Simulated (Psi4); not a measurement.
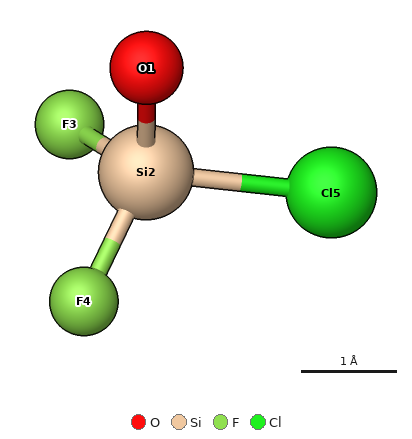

The structure as given in the input (ball-and-stick view, seen at a tilt; atoms are numbered from 1 in the order of the input). Bond lengths as drawn: Cl–Si 2.01 Å, F–Si 1.57 Å and O–Si 1.64 Å.

**Run report: SiClOF₂, single-point calculation**

System: SiClOF₂, multiplicity 2, SMILES [O][Si](F)(F)Cl.
Method: MP2/def2-SVP, UHF (Psi4 1.11).

The geometry comes from this level: PBE0-D4/def2-TZVP.

Input file (calc.dat)
```
memory 1.6 GB

molecule mol {
  0 2
  O     -0.173100     0.048700     1.622400
  Si     0.071000    -0.092200     0.005600
  F     -0.374600    -1.493300    -0.542700
  F      1.581700     0.074400    -0.383900
  Cl    -1.055100     1.388700    -0.742800
  symmetry c1
}

set basis def2-SVP
set reference uhf
set num_frozen_docc 13

energy('mp2')
print_variables()
```

Hardware: 1 thread of Intel Xeon (Granite Rapids), 32 GiB of memory available, shared host.

Launch command:
```bash
psi4 calc.dat calc.out -n 1
```

Log
```
Psi4 1.11 release

    SCF Algorithm Type (re)set to DF.

   => Loading Basis Set <=

    Name: DEF2-SVP
    Role: ORBITAL
    Keyword: BASIS

         ---------------------------------------------------------
                                   SCF
                              UHF Reference
                        1 Threads,   1525 MiB Core
         ---------------------------------------------------------

  ==> Geometry <==

    Molecular point group: c1
    Full point group: C1

    Geometry (in Angstrom), charge = 0, multiplicity = 2:

       Center              X                  Y                   Z               Mass
    ------------   -----------------  -----------------  -----------------  -----------------
         O           -0.047006814124    -0.120654494153     1.771812838920    15.994914619570
         SI           0.197093185876    -0.261554494153     0.155012838920    27.976926534650
         F           -0.248506814124    -1.662654494153    -0.393287161080    18.998403162730
         F            1.707793185876    -0.094954494153    -0.234487161080    18.998403162730
         CL          -0.929006814124     1.219345505847    -0.593387161080    34.968852682000

  Running in c1 symmetry.

  Rotational constants: A =      0.13944  B =      0.08390  C =      0.08347 [cm^-1]
  Rotational constants: A =   4180.15864  B =   2515.11480  C =   2502.41948 [MHz]
  Nuclear repulsion =  309.297036644550076

  Charge       = 0
  Multiplicity = 2
  Electrons    = 57
  Nalpha       = 29
  Nbeta        = 28

  ==> Algorithm <==

  SCF Algorithm Type is DF.
  DIIS enabled.
  MOM disabled.
  Fractional occupation disabled.
  Guess Type is SAD.
  Energy threshold   = 1.00e-08
  Density threshold  = 1.00e-08
  Integral threshold = 1.00e-12

  ==> Primary Basis <==

  Basis Set: DEF2-SVP
    Blend: DEF2-SVP
    Number of shells: 34
    Number of basis functions: 78
    Number of Cartesian functions: 83
    Spherical Harmonics?: true
    Max angular momentum: 2

   => Loading Basis Set <=

    Name: (DEF2-SVP AUX)
    Role: JKFIT
    Keyword: DF_BASIS_SCF

  ==> Integral Setup <==

  DFHelper Memory: AOs need 0.025 GiB; user supplied 1.118 GiB.
  SCF_SUBTYPE=INCORE selected. In-core MEM_DF algorithm will be used.
  Using in-core AOs.

  ==> MemDFJK: Density-Fitted J/K Matrices <==

    J tasked:                   Yes
    K tasked:                   Yes
    wK tasked:                   No
    Memory [MiB]:              1144
    Algorithm:                 Core
    Schwarz Cutoff:           1E-12
    Mask sparsity (%):       2.1696
    Fitting Condition:        1E-10

   => Auxiliary Basis Set <=

  Basis Set: (DEF2-SVP AUX)
    Blend: DEF2-UNIVERSAL-JKFIT
    Number of shells: 151
    Number of basis functions: 487
    Number of Cartesian functions: 589
    Spherical Harmonics?: true
    Max angular momentum: 4

  Minimum eigenvalue in the overlap matrix is 2.2532713381E-02.
  Reciprocal condition number of the overlap matrix is 6.4243423869E-03.
    Using symmetric orthogonalization.

  ==> Pre-Iterations <==

  SCF Guess: Superposition of Atomic Densities via on-the-fly atomic UHF (no occupation information).

   -------------------------
    Irrep   Nso     Nmo
   -------------------------
     A         78      78
   -------------------------
    Total      78      78
   -------------------------

  ==> Iterations <==

                           Total Energy        Delta E     RMS |[F,P]|

   @DF-UHF iter SAD: -1020.84255305022998   -1.02084e+03   0.00000e+00
   @DF-UHF iter   1: -1021.54434363009864   -7.01791e-01   8.58141e-03 DIIS/ADIIS
   @DF-UHF iter   2: -1021.64391837755829   -9.95747e-02   8.69938e-03 DIIS/ADIIS
   @DF-UHF iter   3: -1021.83029082007465   -1.86372e-01   1.76469e-03 DIIS/ADIIS
   @DF-UHF iter   4: -1021.86139193336624   -3.11011e-02   1.06061e-03 DIIS/ADIIS
   @DF-UHF iter   5: -1021.87415093749587   -1.27590e-02   4.58757e-04 DIIS/ADIIS
   @DF-UHF iter   6: -1021.87641101641407   -2.26008e-03   2.34074e-04 DIIS/ADIIS
   @DF-UHF iter   7: -1021.87713528468817   -7.24268e-04   1.36041e-04 DIIS/ADIIS
   @DF-UHF iter   8: -1021.87747381417967   -3.38529e-04   1.01662e-04 DIIS/ADIIS
   @DF-UHF iter   9: -1021.87778195299086   -3.08139e-04   7.50965e-05 DIIS
   @DF-UHF iter  10: -1021.87804281174920   -2.60859e-04   3.95865e-05 DIIS
   @DF-UHF iter  11: -1021.87810094335771   -5.81316e-05   1.21246e-05 DIIS
   @DF-UHF iter  12: -1021.87810385609941   -2.91274e-06   4.34158e-06 DIIS
   @DF-UHF iter  13: -1021.87810403839183   -1.82292e-07   2.59015e-06 DIIS
   @DF-UHF iter  14: -1021.87810408161238   -4.32206e-08   6.13786e-07 DIIS
   @DF-UHF iter  15: -1021.87810408487451   -3.26213e-09   1.69259e-07 DIIS
   @DF-UHF iter  16: -1021.87810408515963   -2.85127e-10   5.30350e-08 DIIS
   @DF-UHF iter  17: -1021.87810408518180   -2.21689e-11   2.49535e-08 DIIS
   @DF-UHF iter  18: -1021.87810408518521   -3.41061e-12   1.16206e-08 DIIS
   @DF-UHF iter  19: -1021.87810408518703   -1.81899e-12   6.67739e-09 DIIS
  Energy and wave function converged.

  ==> Post-Iterations <==

   @Spin Contamination Metric:   5.028488703E-03
   @S^2 Expected:                7.500000000E-01
   @S^2 Observed:                7.550284887E-01
   @S   Expected:                5.000000000E-01
   @S   Observed:                5.000000000E-01

    Orbital Energies [Eh]
    ---------------------

    Alpha Occupied:

       1A   -104.831770     2A    -68.934696     3A    -26.330584
       4A    -26.330525     5A    -20.664542     6A    -10.596997
       7A     -8.071818     8A     -8.069046     9A     -8.068599
      10A     -6.290207    11A     -4.403310    12A     -4.403199
      13A     -4.402370    14A     -1.630484    15A     -1.606991
      16A     -1.402030    17A     -1.144952    18A     -0.827805
      19A     -0.764182    20A     -0.744765    21A     -0.741023
      22A     -0.709738    23A     -0.705117    24A     -0.686448
      25A     -0.663126    26A     -0.606415    27A     -0.587762
      28A     -0.512103    29A     -0.511624

    Alpha Virtual:

      30A      0.166650    31A      0.229444    32A      0.229555
      33A      0.257681    34A      0.320328    35A      0.525204
      36A      0.541475    37A      0.542161    38A      0.652931
      39A      0.661822    40A      0.736224    41A      0.790427
      42A      0.938086    43A      0.956177    44A      1.010310
      45A      1.035976    46A      1.039676    47A      1.083839
      48A      1.171052    49A      1.199706    50A      1.200843
      51A      1.231208    52A      1.250414    53A      1.280139
      54A      1.403844    55A      1.490502    56A      1.497086
      57A      1.507103    58A      1.546860    59A      1.625870
      60A      1.708042    61A      1.736125    62A      1.936702
      63A      2.066548    64A      2.850908    65A      2.852738
      66A      2.952399    67A      2.998989    68A      3.350548
      69A      3.385624    70A      3.392498    71A      3.410140
      72A      3.410562    73A      3.455766    74A      3.529495
      75A      3.566454    76A      3.661622    77A      3.901046
      78A      3.988958

    Beta Occupied:

       1A   -104.831306     2A    -68.935156     3A    -26.330595
       4A    -26.330537     5A    -20.625231     6A    -10.596512
       7A     -8.070887     8A     -8.068347     9A     -8.067880
      10A     -6.290920    11A     -4.403683    12A     -4.403633
      13A     -4.403498    14A     -1.630237    15A     -1.607023
      16A     -1.251114    17A     -1.138508    18A     -0.824102
      19A     -0.763901    20A     -0.737929    21A     -0.732692
      22A     -0.703885    23A     -0.685901    24A     -0.644900
      25A     -0.581097    26A     -0.563397    27A     -0.511689
      28A     -0.509696

    Beta Virtual:

      29A      0.022334    30A      0.173543    31A      0.231744
      32A      0.236525    33A      0.303439    34A      0.328278
      35A      0.530917    36A      0.540628    37A      0.549477
      38A      0.653407    39A      0.676476    40A      0.740577
      41A      0.792691    42A      0.949341    43A      0.957993
      44A      1.019101    45A      1.036517    46A      1.060102
      47A      1.085698    48A      1.196553    49A      1.206801
      50A      1.207092    51A      1.264347    52A      1.286065
      53A      1.364064    54A      1.424263    55A      1.491130
      56A      1.497417    57A      1.516855    58A      1.551912
      59A      1.626508    60A      1.718480    61A      1.741964
      62A      1.937325    63A      2.068192    64A      2.969130
      65A      2.969516    66A      3.016326    67A      3.059896
      68A      3.367565    69A      3.385845    70A      3.392598
      71A      3.410320    72A      3.411660    73A      3.476465
      74A      3.536085    75A      3.567598    76A      3.663270
      77A      3.902111    78A      3.989292

    Final Occupation by Irrep:
              A
    DOCC [    28 ]
    SOCC [     1 ]
    NA   [    29 ]
    NB   [    28 ]

  @DF-UHF Final Energy: -1021.87810408518703

   => Energetics <=

    Nuclear Repulsion Energy =            309.2970366445500758
    One-Electron Energy =               -2032.8637954904891103
    Two-Electron Energy =                 701.6886547607521152
    Total Energy =                      -1021.8781040851870330

  UHF NO Occupations:
  HONO-2 :   27  A 1.9995119
  HONO-1 :   28  A 1.9985827
  HONO-0 :   29  A 1.0000000
  LUNO+0 :   30  A 0.0014173
  LUNO+1 :   31  A 0.0004881
  LUNO+2 :   32  A 0.0003324
  LUNO+3 :   33  A 0.0002707

Computation Completed

Properties will be evaluated at   0.000000,   0.000000,   0.000000 [a0]

Properties computed using the SCF density matrix

 Multipole Moments:

 ------------------------------------------------------------------------------------
     Multipole            Electronic (a.u.)      Nuclear  (a.u.)        Total (a.u.)
 ------------------------------------------------------------------------------------

 L = 1.  Multiply by 2.5417464519 to convert [e a0] to [Debye]
 Dipole X            :          0.4657411           -0.5221094           -0.0563683
 Dipole Y            :         -0.4551505            0.5355367            0.0803863
 Dipole Z            :         -1.2408585            1.1473129           -0.0935456
 Magnitude           :                                                    0.1356102

 ------------------------------------------------------------------------------------

	total time  =          1 seconds =       0.02 minutes

  //>>>>>>>>>>>>>>>>>>>>>>>>>>>>>>>>>>>//
  //               DFMP2               //
  //<<<<<<<<<<<<<<<<<<<<<<<<<<<<<<<<<<<//

   => Loading Basis Set <=

    Name: (DEF2-SVP AUX)
    Role: RIFIT
    Keyword: DF_BASIS_MP2

	 --------------------------------------------------------
	                          DF-MP2
	      2nd-Order Density-Fitted Moller-Plesset Theory
	              UMP2 Wavefunction,   1 Threads

	 --------------------------------------------------------

	 --------------------------------------------------------
	                 NBF =    78, NAUX =   268
	 --------------------------------------------------------
	   CLASS    FOCC     OCC    AOCC    AVIR     VIR    FVIR
	   ALPHA      13      29      16      49      49       0
	    BETA      13      28      15      50      50       0
	 --------------------------------------------------------

	-----------------------------------------------------------
	 ==================> DF-MP2 Energies <====================
	-----------------------------------------------------------
	 Reference Energy          =   -1021.8781040851870330 [Eh]
	 Singles Energy            =      -0.0000000000000000 [Eh]
	 Same-Spin Energy          =      -0.1985681196393063 [Eh]
	 Opposite-Spin Energy      =      -0.5238360638224480 [Eh]
	 Correlation Energy        =      -0.7224041834617543 [Eh]
	 Total Energy              =   -1022.6005082686488095 [Eh]
	-----------------------------------------------------------
	 ================> DF-SCS-MP2 Energies <==================
	-----------------------------------------------------------
	 SCS Same-Spin Scale       =       0.3333333333333333 [-]
	 SCS Opposite-Spin Scale   =       1.2000000000000000 [-]
	 SCS Same-Spin Energy      =      -0.0661893732131021 [Eh]
	 SCS Opposite-Spin Energy  =      -0.6286032765869375 [Eh]
	 SCS Correlation Energy    =      -0.6947926498000396 [Eh]
	 SCS Total Energy          =   -1022.5728967349871255 [Eh]
	-----------------------------------------------------------

	total time  =          0 seconds =       0.00 minutes

  Variable Map:
  ----------------------------------------------------------------------------
  "CURRENT CORRELATION ENERGY"           =>      -0.722404183462
  "CURRENT ENERGY"                       =>   -1022.600508268649
  "CURRENT REFERENCE ENERGY"             =>   -1021.878104085187
  "CUSTOM SCS-MP2 CORRELATION ENERGY"    =>      -0.694792649800
  "CUSTOM SCS-MP2 TOTAL ENERGY"          =>   -1022.572896734987
  "DD SOLVATION ENERGY"                  =>       0.000000000000
  "HF KINETIC ENERGY"                    =>    1021.440343661438
  "HF POTENTIAL ENERGY"                  =>   -2043.318447746625
  "HF TOTAL ENERGY"                      =>   -1021.878104085187
  "HF VIRIAL RATIO"                      =>       2.000428571699
  "MP2 CORRELATION ENERGY"               =>      -0.722404183462
  "MP2 DOUBLES ENERGY"                   =>      -0.722404183462
  "MP2 OPPOSITE-SPIN CORRELATION ENERGY" =>      -0.523836063822
  "MP2 SAME-SPIN CORRELATION ENERGY"     =>      -0.198568119639
  "MP2 SINGLES ENERGY"                   =>      -0.000000000000
  "MP2 TOTAL ENERGY"                     =>   -1022.600508268649
  "NUCLEAR REPULSION ENERGY"             =>     309.297036644550
  "ONE-ELECTRON ENERGY"                  =>   -2032.863795490489
  "PCM POLARIZATION ENERGY"              =>       0.000000000000
  "PE ENERGY"                            =>       0.000000000000
  "SCF ITERATION ENERGY"                 =>   -1021.878104085187
  "SCF ITERATIONS"                       =>      19.000000000000
  "SCF TOTAL ENERGY"                     =>   -1021.878104085187
  "SCS-MP2 CORRELATION ENERGY"           =>      -0.694792649800
  "SCS-MP2 TOTAL ENERGY"                 =>   -1022.572896734987
  "TWO-ELECTRON ENERGY"                  =>     701.688654760752

  Array Variable Map:
  ----------------------------------------------------------------------------
  "CURRENT DIPOLE"                       =>      -0.056368334808 ... -0.093545633978 1 by 3
  "SCF DIPOLE"                           =>      -0.056368334808 ... -0.093545633978 1 by 3
  "SCF TOTAL ENERGIES"                   =>   -1020.842553050230 ... -1021.878104085187 1 by 20

    Psi4 run time: 0:00:01.31
```

Summary

- outcome: converged
- total energy: −1022.600508 hartree
- SCF energy: −1021.878104 hartree
- MP2 energy: −1022.600508 hartree
- correlation energy: −0.722404 hartree
- basis functions: 78
- ⟨S²⟩: 0.755
- wall time: 2.1 s
- peak memory: 0.21 GiB
